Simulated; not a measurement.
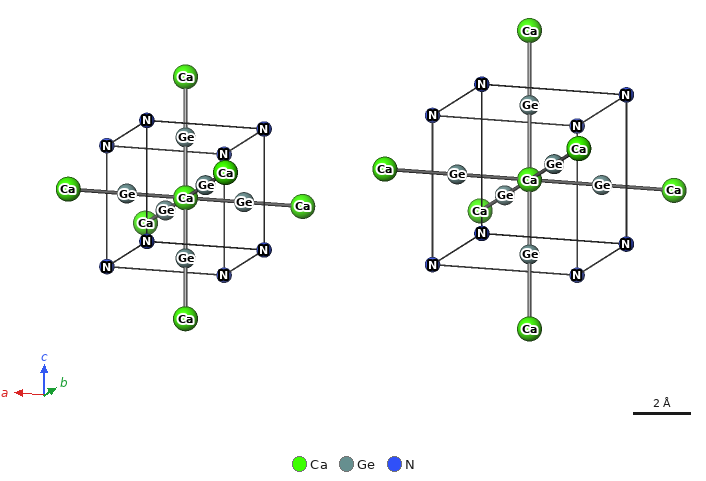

Two geometries of solid CaGe3N (a generated structure, set up in Pm-3m) (coarse preliminary run), drawn at one scale. One is the start of a relaxation, the other its converged end. The picture is a ball-and-stick view of the cell of the calculation, seen from a free direction.

All numbers below come from DFT PBE, scalar-relativistic, plane waves, PAW. (plane-wave cutoff 420 eV; k-point mesh 4 × 4 × 4; occupations gaussian; smearing width 0.1 eV; no spin polarisation; cell and atoms relaxed; force threshold 0.04 eV/Å; at most 70 steps)

### Which one is relaxed?

The right one is the relaxed one. No atom moves by more than 0.005 Å relative to the cell. The drawn cell changes as follows: a = b = c 4.366 → 5.386 Å (+23.3 %); the volume changes by +87.7 %. Some distances before and after: Ca–Ge 2.183 → 2.693 Å. The space group stays Pm-3m (No. 221). The energy falls by 1127 meV per atom in 6 accepted moves (8 points after the start). All forces vanish by symmetry, so only the cell relaxes. Pressure: 39.39 GPa at the start and 0.30 GPa at the end. At 2 points the geometry stayed and the basis and grid were re-selected for the new cell (energy shift of 97.5 meV per atom at most each time). Cost: 35 s on 1 thread of Intel(R) Xeon(R) Processor @ 2.70GHz (shared host), peak memory 0.43 GiB.
